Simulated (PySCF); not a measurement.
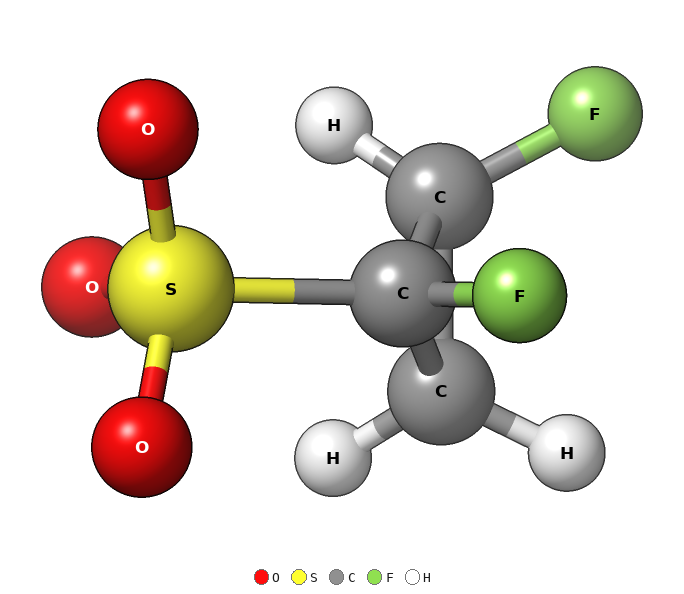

State: charge −1, singlet. The computed structure is the end point of a GFN2-xTB optimisation. No frequency run is at hand to confirm it as a minimum. Properties computed with PBE0/def2-SVPD, gas phase (PySCF 2.14.0).

What does the calculation give?

The species is C3H3F2O3S(-) (`O=S(=O)([O-])[C@@]1(F)C[C@@H]1F`).
- HOMO energy (Kohn–Sham orbital): −2.94 eV
- mean static polarisability: 69.9 bohr³

Run time: the TDDFT PBE0/def2-SVPD run behind this (12 atoms in its input) needed 45 s of wall time on one thread of Arm Neoverse V1, with a peak memory of 0.9 GiB. The host was shared, so the time is rough.
